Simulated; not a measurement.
# 40-atom supercell of perovskite CsPbCl3, part 3 of 3

PAW. The steps go on from the part before.

## Step 4: r²SCAN on the same atoms

File in.yaml:

```yaml
crystal:
  lattice:
    - [11.225540, 0.000000, 0.000000]
    - [0.000000, 11.225540, 0.000000]
    - [0.000000, 0.000000, 11.225540]
  atoms:
    - { symbol: Cs, position: [0.000000, 0.000000, 0.000000] }
    - { symbol: Cs, position: [0.000000, 0.000000, 0.500000] }
    - { symbol: Cs, position: [0.000000, 0.500000, 0.000000] }
    - { symbol: Cs, position: [0.000000, 0.500000, 0.500000] }
    - { symbol: Cs, position: [0.500000, 0.000000, 0.000000] }
    - { symbol: Cs, position: [0.500000, 0.000000, 0.500000] }
    - { symbol: Cs, position: [0.500000, 0.500000, 0.000000] }
    - { symbol: Cs, position: [0.500000, 0.500000, 0.500000] }
    - { symbol: Pb, position: [0.250000, 0.250000, 0.250000] }
    - { symbol: Pb, position: [0.250000, 0.250000, 0.750000] }
    - { symbol: Pb, position: [0.250000, 0.750000, 0.250000] }
    - { symbol: Pb, position: [0.250000, 0.750000, 0.750000] }
    - { symbol: Pb, position: [0.750000, 0.250000, 0.250000] }
    - { symbol: Pb, position: [0.750000, 0.250000, 0.750000] }
    - { symbol: Pb, position: [0.750000, 0.750000, 0.250000] }
    - { symbol: Pb, position: [0.750000, 0.750000, 0.750000] }
    - { symbol: Cl, position: [0.249999, 0.250000, 0.000000] }
    - { symbol: Cl, position: [0.249999, 0.250000, 0.500000] }
    - { symbol: Cl, position: [0.250000, 0.750000, 0.000000] }
    - { symbol: Cl, position: [0.250000, 0.750000, 0.500000] }
    - { symbol: Cl, position: [0.750001, 0.250001, 0.000000] }
    - { symbol: Cl, position: [0.750001, 0.250001, 0.500000] }
    - { symbol: Cl, position: [0.750000, 0.749999, 0.000000] }
    - { symbol: Cl, position: [0.750000, 0.749999, 0.500000] }
    - { symbol: Cl, position: [0.000000, 0.250000, 0.250000] }
    - { symbol: Cl, position: [0.000000, 0.250000, 0.750000] }
    - { symbol: Cl, position: [0.000000, 0.750000, 0.250000] }
    - { symbol: Cl, position: [0.000000, 0.750000, 0.750000] }
    - { symbol: Cl, position: [0.500000, 0.250000, 0.250000] }
    - { symbol: Cl, position: [0.500000, 0.250000, 0.750000] }
    - { symbol: Cl, position: [0.500000, 0.750000, 0.250000] }
    - { symbol: Cl, position: [0.500000, 0.750000, 0.750000] }
    - { symbol: Cl, position: [0.250000, 0.000000, 0.250000] }
    - { symbol: Cl, position: [0.250000, 0.000000, 0.750000] }
    - { symbol: Cl, position: [0.250000, 0.500000, 0.250000] }
    - { symbol: Cl, position: [0.250000, 0.500000, 0.750000] }
    - { symbol: Cl, position: [0.750000, 0.000000, 0.250000] }
    - { symbol: Cl, position: [0.750000, 0.000000, 0.750000] }
    - { symbol: Cl, position: [0.750000, 0.500000, 0.250000] }
    - { symbol: Cl, position: [0.750000, 0.500000, 0.750000] }
kpoints:
  mp_grid: { grid: [1, 1, 1] }
hamiltonian:
  xc: r2scan
scf:
  occupations: { method: fermi_dirac, width: 0.01 }
output:
  forces: true
  eigenvalues: true
  populations: true
  eigenstates: { kpoints: [[0, 0, 0]], e_range: [-6.0, 6.0], localisation: true }
  write_density: true
  write_potential: true
  elf: true
  volumetric_format: npy
```

Run with:

```sh
> dft run in.yaml --threads 2 --pin off --max-ram 20900MiB --runs-dir r --events-out ev --progress --plain
```

What it wrote:

```text
Pseudopotentials: kind: paw
Functional definition: r2SCAN
  parameter k0 = 0.174
  parameter k1 = 0.065
  parameter a1 = 4.9479
  exchange = r2scan_x(k0 = k0, k1 = k1, a1 = a1)
  correlation = r2scan_c
Crystal: 40 atoms, lattice volume = 1414.561 Å³
Basis set: ecut = 500 eV, 35825 PW (Γ), exchange–correlation on 360×360×360 points (64 copies of the dense FFT grid, shifted against one another)
Bands: 216, of which v1, the nominal top of the filled ones, is band 176 counted from 1 (175 counted from 0)
Symmetry: 384 space group operations
Space group: Pm-3m (ITA 221), of the structure as read, at distance tolerance 1.1e-4 Å
k-points: 1
Non-local potential: Cs, projectors of the file, l = 0: 3, l = 1: 2, l = 2: 2, l = 3: 2
Non-local potential: Pb, projectors of the file, l = 0: 2, l = 1: 2, l = 2: 2, l = 3: 2
Non-local potential: Cl, projectors of the file, l = 0: 2, l = 1: 2, l = 2: 2
PAW form: soft (Blöchl's): semilocal exchange-correlation on the pseudo side does not see the compensation charge
PAW frozen core: Cs, regenerated for the run's functional (the file was generated under x = pbe(κ = 0.804, μ = 0.2195149727645171), c = pbe(β = 0.06672455060314922))
PAW frozen core: Pb, regenerated for the run's functional (the file was generated under x = pbe(κ = 0.804, μ = 0.2195149727645171), c = pbe(β = 0.06672455060314922))
PAW frozen core: Cl, regenerated for the run's functional (the file was generated under x = pbe(κ = 0.804, μ = 0.2195149727645171), c = pbe(β = 0.06672455060314922))
PAW one-centre angular grid: Cs, 302 points (default); XC on 160 Gauss nodes
PAW one-centre angular grid: Pb, 590 points (default); XC on 160 Gauss nodes
PAW one-centre angular grid: Cl, 302 points (default); XC on 160 Gauss nodes
Initial density: superposition of atomic densities (neutral atoms: chi_scale 0, normalization atom), corrected by the library's trained network
Initial wavefunctions: pseudopotential atomic-orbital guess
Functional: x = r2scan, c = r2scan; τ floored in thin density (d = 2e-4 eV/Å³)
SCF iter   1: F=—  HF=-166924.677848 eV  |F-HF|=—  |Δ(HF+E_count)|=         —  Δρ=5.63e-3  dr2=3.48e-1  dr2_τ=8.21e-2  ethr=1.77e-3  ⟨swp⟩=6.0  Hψ=918  notcnv=0  defer=18
preconditioner: auto → Resta (q_TF=auto, 2.164 Å⁻¹)  ε∞=2.7  [insulator: Δε(μ)=2.265 eV  Ē_g=14.010 eV  σ=0.010 eV  W_gap=1.00  n_scr=250 (ndim 8)  ℏωp=18.1 eV  f_vac=0.062  D(μ)=0.00/eV (n_scr^D=0)  ε∞_Penn≈2.7]
SCF iter   2: F=—  HF=-166924.962732 eV  |F-HF|=—  |Δ(HF+E_count)|=   2.85e-1  Δρ=3.10e-3  dr2=1.16e-1  dr2_τ=3.49e-3  ethr=9.90e-5  ⟨swp⟩=3.0  Hψ=443  notcnv=0  defer=31
SCF iter   3: F=—  HF=-166924.962020 eV  |F-HF|=—  |Δ(HF+E_count)|=   7.12e-4  Δρ=4.26e-4  dr2=2.75e-3  dr2_τ=2.95e-4  ethr=3.31e-5  ⟨swp⟩=3.0  Hψ=307  notcnv=0  defer=31
SCF iter   4: F=—  HF=-166924.962822 eV  |F-HF|=—  |Δ(HF+E_count)|=   8.01e-4  Δρ=9.08e-5  dr2=1.88e-4  dr2_τ=4.13e-5  ethr=7.80e-7  ⟨swp⟩=2.0  Hψ=370  notcnv=0  defer=31
SCF iter   5: F=—  HF=-166924.962904 eV  |F-HF|=—  |Δ(HF+E_count)|=   8.21e-5  Δρ=2.84e-5  dr2=2.27e-5  dr2_τ=1.06e-6  ethr=5.35e-8  ⟨swp⟩=2.0  Hψ=303  notcnv=0  defer=31
SCF iter   6: F=—  HF=-166924.964891 eV  |F-HF|=—  |Δ(HF+E_count)|=   1.99e-3  Δρ=6.60e-6  dr2=8.22e-7  dr2_τ=5.02e-8  ethr=6.45e-9  ⟨swp⟩=2.0  Hψ=342  notcnv=0  defer=31
SCF iter   7: F=-166924.964891 eV  HF=-166924.964891 eV  |F-HF|=2.44e-8  |Δ(HF+E_count)|=   3.67e-7  Δρ=1.30e-6  dr2=2.37e-8  dr2_τ=1.93e-9  ethr=2.84e-11  ⟨swp⟩=29.0  Hψ=2734  notcnv=0
SCF 1 converged in 7 iterations: F = -166924.964891 eV  dr2 = 2.37e-8
NSCF: frozen V_eff on 1 k-points
SCF converged after 7 iterations
Free energy (F): -166924.964891 eV
Harris-Foulkes:  -166924.964891 eV  (|F-HF|=2.44e-8)
Internal energy: -166924.964891 eV  (E = F + TS)
E sigma→0 (E₀):  -166924.964891 eV
Fermi energy:    4.991226 eV
--- Per-component energies (eV) ---
  E_band       = -2090.119413
  E_kinetic    = 7304.123369
  E_local      = -21379.590447  (includes V_loc(G=0)·N_el)
  E_nonlocal   = 3722.296751
  E_hartree    = 8100.388863
  E_xc         = -5488.637080
  E_vxc        = -5525.890959  (∫ρ·V_xc dr)
  E_paw        = -140173.162396  (= ΣΔE_a)
  E_vpaw       = -2723.441732  (= ΣTr[D̂ρ^β])
  E_aug_tail   = 0.001085  (compensation charges beyond the density's cutoff)
  E_vtau       = 311.596039  (kinetic-family band-sum trace: ∫τ·v_τ [+ j·A + Jᵃ·Aᵃ] dr)
  E_ewald      = -19015.234326
  E_core_change = 4.849290  (= ΣΔE_core)
  E_smearing   = -0.000000  (= −TS)
  E_closure    = -0.000000  (closes the sum)
  Σ components = -166924.964891   (vs F -166924.964891, Δ=0.00e0)
--- Forces (eV/Å), atoms counted from 1 ---
  atom   1  Cs     0.00000000    -0.00000000    -0.00000000
  atom   2  Cs     0.00000000     0.00000000     0.00000000
  atom   3  Cs     0.00000000     0.00000000     0.00000000
  atom   4  Cs    -0.00000000    -0.00000000    -0.00000000
  atom   5  Cs     0.00000000     0.00000000     0.00000000
  atom   6  Cs    -0.00000000    -0.00000000     0.00000000
  atom   7  Cs    -0.00000000     0.00000000     0.00000000
  atom   8  Cs    -0.00000000    -0.00000000     0.00000000
  atom   9  Pb     0.00000000    -0.00000000    -0.00000000
  atom  10  Pb     0.00000000     0.00000000     0.00000000
  atom  11  Pb     0.00000000    -0.00000000    -0.00000000
  atom  12  Pb     0.00000000    -0.00000000    -0.00000000
  atom  13  Pb     0.00000000    -0.00000000    -0.00000000
  atom  14  Pb     0.00000000    -0.00000000    -0.00000000
  atom  15  Pb     0.00000000    -0.00000000    -0.00000000
  atom  16  Pb     0.00000000    -0.00000000    -0.00000000
  atom  17  Cl     0.00000000    -0.00000000    -0.00000000
  atom  18  Cl     0.00000000    -0.00000000     0.00000000
  atom  19  Cl     0.00000000     0.00000000     0.00000000
  atom  20  Cl     0.00000000     0.00000000    -0.00000000
  atom  21  Cl     0.00000000    -0.00000000    -0.00000000
  atom  22  Cl     0.00000000    -0.00000000     0.00000000
  atom  23  Cl     0.00000000    -0.00000000    -0.00000000
  atom  24  Cl     0.00000000     0.00000000    -0.00000000
  atom  25  Cl    -0.00000000     0.00000000    -0.00000000
  atom  26  Cl     0.00000000     0.00000000     0.00000000
  atom  27  Cl     0.00000000     0.00000000    -0.00000000
  atom  28  Cl    -0.00000000     0.00000000     0.00000000
  atom  29  Cl     0.00000000     0.00000000     0.00000000
  atom  30  Cl    -0.00000000     0.00000000    -0.00000000
  atom  31  Cl     0.00000000     0.00000000    -0.00000000
  atom  32  Cl    -0.00000000     0.00000000     0.00000000
  atom  33  Cl     0.00000000    -0.00000000     0.00000000
  atom  34  Cl     0.00000000     0.00000000    -0.00000000
  atom  35  Cl     0.00000000     0.00000000    -0.00000000
  atom  36  Cl     0.00000000     0.00000000    -0.00000000
  atom  37  Cl     0.00000000    -0.00000000     0.00000000
  atom  38  Cl     0.00000000     0.00000000     0.00000000
  atom  39  Cl     0.00000000     0.00000000     0.00000000
  atom  40  Cl     0.00000000    -0.00000000     0.00000000
  max |Σ_I F_I| component: 8.15e-25 eV/Å
--- Band table (eV) ---
  k-point 0: bands = ["-18.1232", "-18.1208", "-18.1208", "-18.1208", "-18.1189", "-18.1189", "-18.1189", "-18.1173", "-13.6996", "-13.6996", "-13.6994", "-13.6994", "-13.6994", "-13.6501", "-13.6501", "-13.6501", "-13.5918", "-13.5918", "-13.5918", "-13.5185", "-13.5185", "-13.5185", "-13.5185", "-13.5185", "-13.4670", "-13.4670", "-13.4670", "-13.4669", "-13.4669", "-13.4669", "-13.4655", "-13.4655", "-13.4655", "-13.4655", "-13.4655", "-13.4655", "-13.4654", "-13.4654", "-13.4654", "-13.4654", "-13.4654", "-13.4654", "-13.4639", "-13.4639", "-13.4639", "-13.4639", "-13.4639", "-13.4639", "-11.9646", "-11.6952", "-11.6952", "-11.6952", "-11.5415", "-11.5415", "-11.5415", "-11.5415", "-11.5415", "-11.5415", "-11.5387", "-11.5387", "-11.5387", "-11.5359", "-11.5359", "-11.5359", "-11.3965", "-11.3965", "-11.3965", "-11.0814", "-11.0814", "-11.0793", "-11.0793", "-11.0793", "-5.3954", "-4.6802", "-4.6802", "-4.6802", "-4.6255", "-4.6255", "-4.6255", "-4.5879", "-4.5879", "-4.5879", "-4.5879", "-4.5879", "-4.5879", "-4.5716", "-4.5716", "-4.5716", "-4.5542", "-4.5542", "-4.5542", "-4.5500", "-4.5500", "-4.5500", "-4.5500", "-4.5500", "-4.5500", "-4.5346", "-4.5346", "-4.5346", "-3.8828", "-3.8828", "-3.8828", "-2.8589", "-0.9523", "-0.9523", "-0.9523", "-0.8728", "-0.8728", "-0.8728", "-0.8728", "-0.8728", "-0.8728", "-0.7283", "-0.7283", "-0.7283", "0.2832", "0.2832", "0.2832", "0.5034", "0.5034", "0.5034", "0.5361", "0.5361", "0.5361", "0.8690", "0.8690", "0.8690", "0.8690", "0.8690", "0.8690", "0.9004", "0.9004", "0.9004", "0.9004", "0.9004", "0.9004", "0.9680", "0.9680", "0.9680", "0.9719", "0.9719", "0.9719", "0.9732", "0.9732", "0.9855", "0.9855", "0.9855", "0.9855", "0.9855", "0.9855", "1.0843", "1.0843", "1.0843", "1.0854", "1.0854", "1.0854", "1.0854", "1.0854", "1.0854", "1.1966", "1.1966", "1.1966", "1.5149", "1.5149", "1.5149", "1.5245", "1.5245", "1.5245", "2.0986", "2.0986", "2.0986", "3.0077", "3.0077", "3.0077", "3.8514", "6.1420", "6.1420", "6.1420", "6.7358", "6.7358", "6.7358", "6.7358", "6.7358", "6.7358", "7.2555", "7.2555", "7.2555", "7.6851", "8.5027", "8.5027", "9.0106", "9.0106", "9.0106", "9.1568", "9.1568", "9.1568", "9.4415", "9.4415", "9.4415", "9.4850", "9.4850", "9.4850", "9.5338", "9.5985", "9.5985", "9.5985", "9.5985", "9.5985", "9.5985", "9.7443", "9.7443", "9.7443", "9.8793", "9.8793", "9.8793"]
--- Löwdin populations: 40 sites ---
  site symbol       q [e]
     0     Cs      8.1804
     1     Cs      8.1804
     2     Cs      8.1804
     3     Cs      8.1804
     4     Cs      8.1804
     5     Cs      8.1804
     6     Cs      8.1804
     7     Cs      8.1804
     8     Pb     13.1343
     9     Pb     13.1343
    10     Pb     13.1343
    11     Pb     13.1343
    12     Pb     13.1343
    13     Pb     13.1343
    14     Pb     13.1343
    15     Pb     13.1343
    16     Cl      7.5179
    17     Cl      7.5179
    18     Cl      7.5179
    19     Cl      7.5179
    20     Cl      7.5179
    21     Cl      7.5179
    22     Cl      7.5179
    23     Cl      7.5179
    24     Cl      7.5179
    25     Cl      7.5179
    26     Cl      7.5179
    27     Cl      7.5179
    28     Cl      7.5179
    29     Cl      7.5179
    30     Cl      7.5179
    31     Cl      7.5179
    32     Cl      7.5179
    33     Cl      7.5179
    34     Cl      7.5179
    35     Cl      7.5179
    36     Cl      7.5179
    37     Cl      7.5179
    38     Cl      7.5179
    39     Cl      7.5179
  spilling = 0.002992 (of n_electrons = 352.000000)
```

Run time: 46 s. Hardware: 2 threads of AMD EPYC 7R13, shared host; peak memory 4.2 GiB.

Top filled level 3.851 eV, lowest empty level 6.142 eV: 2.29 eV apart at the Γ point alone.

The states next to the gap (eigenstates.tsv), from the top filled level:

```
level (eV)  spin  filling  atoms sharing it  main element  its share  largest atom
      0.00  both     2.00              31.3            Cl       0.68             –
      2.29  both     0.00              20.2            Pb       0.57             –
      2.29  both     0.00              20.3            Pb       0.57             –
      2.29  both     0.00              20.3            Pb       0.57             –
      2.88  both     0.00              16.7            Pb       0.61   Pb12 (0.11)
      2.88  both     0.00              16.8            Pb       0.61   Pb11 (0.12)
      2.88  both     0.00              16.9            Pb       0.61    Pb9 (0.11)
      2.88  both     0.00              18.3            Pb       0.61             –
```

The forces are under 0.005 eV/Å at this level too; no stress was asked, so this says nothing of the cell.

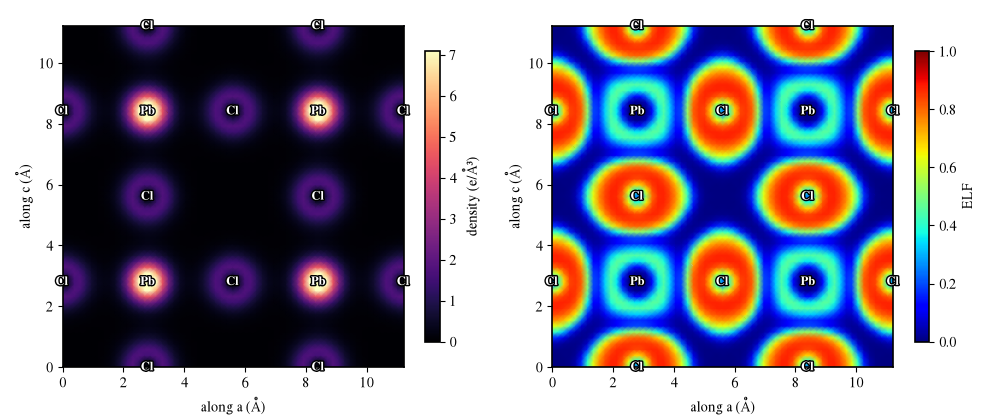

Density (left) and ELF (right) in a lattice plane of the grid's cell (edges 11.23 and 11.23 Å, at 0.250 of the third edge), which holds Pb and Cl. Only atoms in the plane are labelled; the density scale stops at 7.09 e/Å³. Both are smooth fields of the valence electrons: close to the nuclei they are not physical.

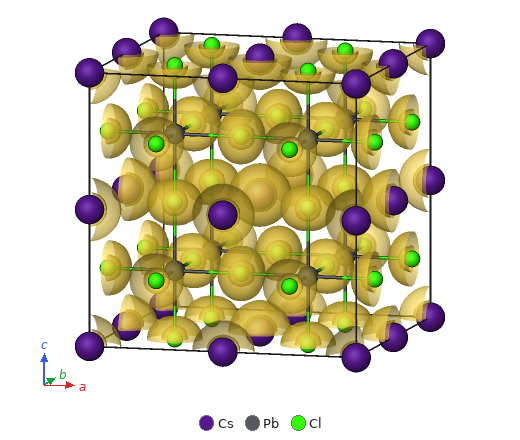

Surface of ELF = 0.82, drawn in one cell.

Outside the cores ELF peaks at 0.88 in the shell around Cl, 0.8 Å from Cl.

## Step 5: What came out

What follows sums up all 3 parts. Changes of volume or cell count from the first structure of part 1.

```
             level                  time   k points  top filled to lowest empty (eV)  energy (eV/atom)  pressure (GPa)
PBEsol, relaxation            12 s (GPU)  (¼, ¼, ¼)                             3.33        -4106.1300           -0.02
             HSE06            43 s (GPU)          Γ                             2.70        -4166.6895               -
            r²SCAN  46 s (2 CPU threads)          Γ                             2.29        -4173.1241               -
```

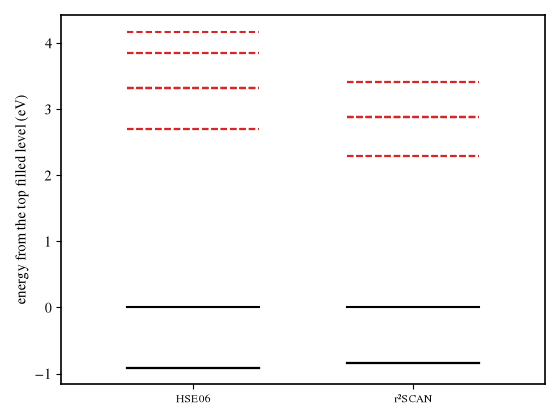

Levels near the gap by HSE06, r²SCAN: filled black, empty red and dashed.

```
     quantity                                                                         value
   relaxation                                              3 recorded steps, 0.00 eV gained
largest shift                                                                        0.00 Å
 relaxed cell  a = 11.226 Å, b = 11.226 Å, c = 11.226 Å, α = 90.00°, β = 90.00°, γ = 90.00°
```

**What this shows.** Relaxation gains 0.00 eV and leaves the fractional positions as they were, while the volume changes by -0.2 %. At the same k points, r²SCAN gives a spacing 0.41 eV smaller than the 2.70 eV of HSE06. The relaxation ran on other k points, so part of any difference from the later rows can come from the mesh. Spin–orbit coupling is left out, which matters for the band edges of the heavier elements here. With one k point the spacing samples only the states that fold onto it, so it can exceed the gap over the zone.
